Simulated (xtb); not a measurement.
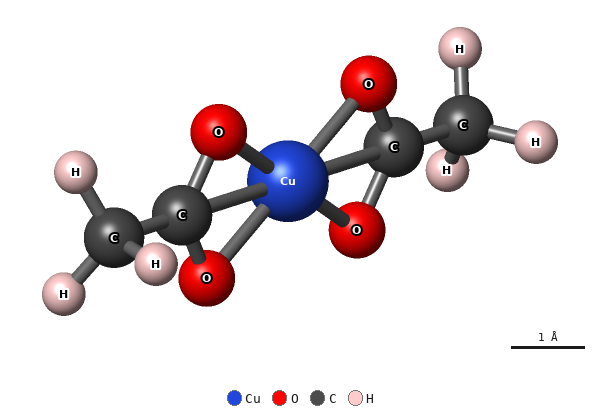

**Figure 1.** The input geometry (ball-and-stick view, seen at a tilt). Sticks mark near contacts. Bond lengths as drawn: Cu–O 1.95 Å, C–C 1.49 Å, C–Cu 2.29 Å, C–H 1.09 Å and C–O 1.26 Å.

# Calculation of the molecule and its ions, with input and output: C₄H₆CuO₄

System: C₄H₆CuO₄ (Cu(OAc)2), multiplicity 2.
Method: GFN2-xTB (xtb 6.7.1).

The geometry was optimised with GFN2-xTB.

## The input (start.xyz)
```
15

Cu    -0.00017300     0.00011400    -0.01546600
O      1.90453900     0.39563000    -0.00417300
C      1.61762000     1.62232900    -0.02268500
C      2.66934200     2.67700000    -0.01179100
O      0.39018400     1.90588800    -0.03749700
H      3.56360400     2.31196700    -0.50845100
H      2.91687400     2.90541900     1.02400300
H      2.29407600     3.57833200    -0.48730100
O     -1.90502400    -0.39534700    -0.02684800
C     -1.61807600    -1.62199000    -0.01097300
C     -2.66985500    -2.67649900     0.00754500
O     -0.39054000    -1.90557800     0.00176900
H     -3.57225800    -2.30705000    -0.47051800
H     -2.89782000    -2.91689900     1.04511900
H     -2.30248400    -3.57330500    -0.48272300
```

## File input.inp
```
$chrg 0
$spin 1
$end
```

Run on 1 thread of Intel Xeon @ 2.50GHz (Skylake/Cascade Lake), 189 GiB of memory available, shared host.

Launch command:
```bash
xtb start.xyz --acc 100 -I input.inp --gfn2 --vipea > start.out 2> xtb.err
```

## The program's output
```
* xtb version 6.7.1
   ID    Z sym.   atoms
    1   29 Cu     1
    2    8 O      2, 5, 9, 12
    3    6 C      3, 4, 10, 11
    4    1 H      6-8, 13-15

           -------------------------------------------------
          |                Calculation Setup                |
           -------------------------------------------------

          program call               : xtb start.xyz --acc 100 -I input.inp --gfn2 --vipea
          coordinate file            : start.xyz
          omp threads                :                     1

           -------------------------------------------------
          |                 G F N 2 - x T B                 |
           -------------------------------------------------

      * Hamiltonian:
        H0-scaling (s, p, d)           1.850000    2.230000    2.230000
        zeta-weighting                 0.500000
      * Dispersion:
        s8                             2.700000
        a1                             0.520000
        a2                             5.000000
        s9                             5.000000
      * Repulsion:
        kExp                           1.500000    1.000000
        rExp                           1.000000
      * Coulomb:
        alpha                          2.000000
        third order                    shell-resolved
        anisotropic                    true
        a3                             3.000000
        a5                             4.000000
        cn-shift                       1.200000
        cn-exp                         4.000000
        max-rad                        5.000000

          ...................................................
          :                      SETUP                      :
          :.................................................:
          :  # basis functions                  48          :
          :  # atomic orbitals                  47          :
          :  # shells                           25          :
          :  # electrons                        57          :
          :  max. iterations                   250          :
          :  Hamiltonian                  GFN2-xTB          :
          :  restarted?                      false          :
          :  GBSA solvation                  false          :
          :  PC potential                    false          :
          :  electronic temp.          300.0000000     K    :
          :  accuracy                  100.0000000          :
          :  -> integral cutoff          0.2000000E+02      :
          :  -> integral neglect         0.1000000E-05      :
          :  -> SCF convergence          0.1000000E-03 Eh   :
          :  -> wf. convergence          0.1000000E-01 e    :
          :  Broyden damping             0.4000000          :
          :  net charge                          0          :
          :  unpaired electrons                  1          :
          ...................................................

 iter      E             dE          RMSdq      gap      omega  full diag
   1    -31.9697861 -0.319698E+02  0.603E+00    3.50       0.0  T
   2    -32.0822317 -0.112446E+00  0.283E+00    2.86       1.0  T
   3    -32.0879527 -0.572098E-02  0.168E+00    3.47       1.0  T
   4    -32.0915703 -0.361761E-02  0.463E-01    3.28       1.0  T
   5    -32.0919933 -0.422946E-03  0.316E-01    3.29       1.0  T
   6    -32.0919918  0.144094E-05  0.121E-01    3.32       1.0  T
   7    -32.0920602 -0.683667E-04  0.392E-02    3.32       1.0  T
   8    -32.0920608 -0.589894E-06  0.653E-03    3.32       4.0  T

   *** convergence criteria satisfied after 8 iterations ***

         #    Occupation            Energy/Eh            Energy/eV
      -------------------------------------------------------------
         1        2.0000           -0.7562772             -20.5793
       ...           ...                  ...                  ...
        23        2.0000           -0.4592568             -12.4970
        24        2.0000           -0.4575048             -12.4493
        25        2.0000           -0.4534925             -12.3402
        26        2.0000           -0.4497699             -12.2389
        27        2.0000           -0.4395692             -11.9613
        28        2.0000           -0.4393356             -11.9549
        29        1.0000           -0.3756636             -10.2223 (HOMO)
        30                         -0.2535649              -6.8999 (LUMO)
        31                         -0.2434265              -6.6240
        32                         -0.0475673              -1.2944
        33                          0.0964787               2.6253
        34                          0.1039853               2.8296
       ...                                ...                  ...
        47                          0.4754016              12.9363
      -------------------------------------------------------------
                  HL-Gap            0.1220986 Eh            3.3225 eV
             Fermi-level           -0.3608401 Eh           -9.8190 eV

 SCC (total)                   0 d,  0 h,  0 min,  0.025 sec
 SCC setup                      ...        0 min,  0.000 sec (  0.739%)
 Dispersion                     ...        0 min,  0.000 sec (  0.698%)
 classical contributions        ...        0 min,  0.000 sec (  0.152%)
 integral evaluation            ...        0 min,  0.003 sec ( 13.400%)
 iterations                     ...        0 min,  0.011 sec ( 44.387%)
 molecular gradient             ...        0 min,  0.010 sec ( 38.718%)
 printout                       ...        0 min,  0.000 sec (  1.772%)

         :::::::::::::::::::::::::::::::::::::::::::::::::::::
         ::                     SUMMARY                     ::
         :::::::::::::::::::::::::::::::::::::::::::::::::::::
         :: total energy             -31.852422160446 Eh    ::
         :: gradient norm              0.000069706405 Eh/a0 ::
         :: HOMO-LUMO gap              3.322473223927 eV    ::
         ::.................................................::
         :: SCC energy               -32.092123603619 Eh    ::
         :: -> isotropic ES            0.137085453744 Eh    ::
         :: -> anisotropic ES         -0.003555555367 Eh    ::
         :: -> anisotropic XC         -0.009217965849 Eh    ::
         :: -> dispersion             -0.009728916804 Eh    ::
         :: repulsion energy           0.239701443173 Eh    ::
         :: add. restraining           0.000000000000 Eh    ::
         :: total charge               0.000000000000 e     ::
         :::::::::::::::::::::::::::::::::::::::::::::::::::::

           -------------------------------------------------
          |        vertical delta SCC IP calculation        |
           -------------------------------------------------

 iter      E             dE          RMSdq      gap      omega  full diag
   1    -31.5552720 -0.315553E+02  0.168E+00    1.73       0.0  T
   2    -31.5894018 -0.341298E-01  0.160E+00    1.24       1.0  T
   3    -31.5969183 -0.751648E-02  0.944E-01    1.32       1.0  T
   4    -31.5987776 -0.185930E-02  0.543E-01    1.17       1.0  T
   5    -31.5988352 -0.576585E-04  0.206E-01    1.36       1.0  T
   6    -31.5991236 -0.288333E-03  0.132E-01    1.28       1.0  T
   7    -31.5991430 -0.194400E-04  0.832E-02    1.27       1.0  T
   8    -31.5991542 -0.111700E-04  0.148E-02    1.26       1.7  T
     SCC iter.                  ...        0 min,  0.010 sec
     gradient                   ...        0 min,  0.009 sec
------------------------------------------------------------------------
empirical IP shift (eV):    4.8455
delta SCC IP (eV):    8.5672
------------------------------------------------------------------------
           -------------------------------------------------
          |        vertical delta SCC EA calculation        |
           -------------------------------------------------

 iter      E             dE          RMSdq      gap      omega  full diag
   1    -32.2590410 -0.322590E+02  0.264E+00    4.13       0.0  T
   2    -32.3138799 -0.548389E-01  0.177E+00    2.61       1.0  T
   3    -32.3269532 -0.130732E-01  0.144E+00    1.55       1.0  T
   4    -32.3297825 -0.282937E-02  0.933E-01    1.12       1.0  T
   5    -32.3306776 -0.895053E-03  0.391E-01    1.06       1.0  T
   6    -32.3307983 -0.120690E-03  0.112E-01    1.07       1.0  T
   7    -32.3308107 -0.124345E-04  0.358E-02    1.09       1.0  T
   8    -32.3308182 -0.748487E-05  0.192E-02    1.07       1.3  T
     SCC iter.                  ...        0 min,  0.010 sec
     gradient                   ...        0 min,  0.008 sec
------------------------------------------------------------------------
empirical EA shift (eV):    4.8455
delta SCC EA (eV):    1.6514
------------------------------------------------------------------------
           -------------------------------------------------
          |                Property Printout                |
           -------------------------------------------------

    * Orbital Energies and Occupations

         #    Occupation            Energy/Eh            Energy/eV
      -------------------------------------------------------------
         1        2.0000           -0.5364900             -14.5986
       ...           ...                  ...                  ...
        17        2.0000           -0.3341614              -9.0930
        18        2.0000           -0.3287692              -8.9463
        19        2.0000           -0.2868644              -7.8060
        20        2.0000           -0.2557481              -6.9593
        21        2.0000           -0.2546250              -6.9287
        22        2.0000           -0.2486234              -6.7654
        23        2.0000           -0.2373206              -6.4578
        24        2.0000           -0.2352221              -6.4007
        25        2.0000           -0.1479320              -4.0254
        26        2.0000           -0.1477253              -4.0198
        27        2.0000           -0.1231958              -3.3523
        28        2.0000           -0.1226718              -3.3381
        29        2.0000           -0.0850825              -2.3152 (HOMO)
        30                         -0.0458169              -1.2467 (LUMO)
        31                         -0.0357605              -0.9731
        32                          0.1951929               5.3115
        33                          0.2724632               7.4141
        34                          0.2788289               7.5873
        35                          0.3023221               8.2266
        36                          0.3113019               8.4710
        37                          0.3139984               8.5443
        38                          0.3228198               8.7844
        39                          0.3390318               9.2255
        40                          0.3391073               9.2276
       ...                                ...                  ...
        47                          0.7099636              19.3191
      -------------------------------------------------------------
                  HL-Gap            0.0392656 Eh            1.0685 eV
             Fermi-level           -0.0654497 Eh           -1.7810 eV

     #   Z          covCN         q      C6AA      α(0)
     1  29 Cu       3.777     0.323   144.175    27.341
     2   8 O        1.536    -0.500    22.977     6.466
     3   6 C        3.220     0.348    20.548     7.370
     4   6 C        3.753    -0.125    22.964     6.833
     5   8 O        1.536    -0.500    22.972     6.465
     6   1 H        0.925     0.038     2.474     2.460
     7   1 H        0.925     0.038     2.469     2.457
     8   1 H        0.925     0.038     2.475     2.460
     9   8 O        1.536    -0.500    22.973     6.466
    10   6 C        3.220     0.348    20.548     7.370
    11   6 C        3.753    -0.125    22.964     6.833
    12   8 O        1.536    -0.500    22.976     6.466
    13   1 H        0.925     0.038     2.475     2.460
    14   1 H        0.925     0.038     2.469     2.457
    15   1 H        0.925     0.038     2.474     2.460

 Mol. C6AA /au·bohr⁶  :       3419.765775
 Mol. C8AA /au·bohr⁸  :     103955.334329
 Mol. α(0) /au        :         96.365709

Wiberg/Mayer (AO) data.
largest (>0.10) Wiberg bond orders for each atom

 ---------------------------------------------------------------------------
     #   Z sym  total        # sym  WBO       # sym  WBO       # sym  WBO
 ---------------------------------------------------------------------------
     1  29 Cu   1.301 --    12 O    0.308     2 O    0.308     5 O    0.308
                             9 O    0.308
     2   8 O    2.062 --     3 C    1.467     1 Cu   0.308     5 O    0.220
     3   6 C    3.944 --     5 O    1.467     2 O    1.467     4 C    0.985
     4   6 C    3.997 --     3 C    0.985     8 H    0.985     6 H    0.984
                             7 H    0.970
     5   8 O    2.063 --     3 C    1.467     1 Cu   0.308     2 O    0.220
     6   1 H    0.999 --     4 C    0.984
     7   1 H    0.998 --     4 C    0.970
     8   1 H    0.999 --     4 C    0.985
     9   8 O    2.063 --    10 C    1.467     1 Cu   0.308    12 O    0.220
    10   6 C    3.944 --     9 O    1.467    12 O    1.467    11 C    0.985
    11   6 C    3.997 --    10 C    0.985    13 H    0.985    15 H    0.984
                            14 H    0.970
    12   8 O    2.063 --    10 C    1.467     1 Cu   0.308     9 O    0.220
    13   1 H    0.999 --    11 C    0.985
    14   1 H    0.998 --    11 C    0.970
    15   1 H    0.999 --    11 C    0.984
 ---------------------------------------------------------------------------

Topologies differ in total number of bonds
Writing topology from bond orders to xtbtopo.mol

molecular dipole:
                 x           y           z       tot (Debye)
 q only:        0.000       0.000       0.043
   full:        0.001      -0.001       0.074       0.188
molecular quadrupole (traceless):
                xx          xy          yy          xz          yz          zz
 q only:       -3.283       2.390      -3.269      -0.112       0.138       6.552
  q+dip:       -3.780       5.449      -3.757      -0.162       0.182       7.537
   full:       -3.913       7.315      -3.879      -0.187       0.202       7.792

           -------------------------------------------------
          | TOTAL ENERGY              -32.091179552528 Eh   |
          | GRADIENT NORM               0.115472196048 Eh/α |
          | HOMO-LUMO GAP               1.068471237696 eV   |
           -------------------------------------------------

------------------------------------------------------------------------
------------------------------------------------------------------------
 total:
 *  cpu-time:     0 d,  0 h,  0 min,  0.090 sec
 * ratio c/w:     0.982 speedup
 SCF:
 *  cpu-time:     0 d,  0 h,  0 min,  0.069 sec
 * ratio c/w:     0.986 speedup
```

## Standard error
```
normal termination of xtb
```

## Summary

| quantity | value |
| --- | --- |
| outcome | converged |
| electrons treated | 57 |
| total energy | −31.852422 hartree |
| dispersion energy | −0.009729 hartree |
| basis functions | 48 |
| peak memory | 0.071 GiB |

## Notes

Settings chosen away from the usual ones: method = gfn2-xtb; task = vipea; x = {"accuracy": 100}; geo = {"prev": "A"}. These settings are looser than, or depart from, a standard set-up, so the numbers are not reference values for this system. The record of the run, not the program, notes: no spin polarisation: high-spin states lie too high.
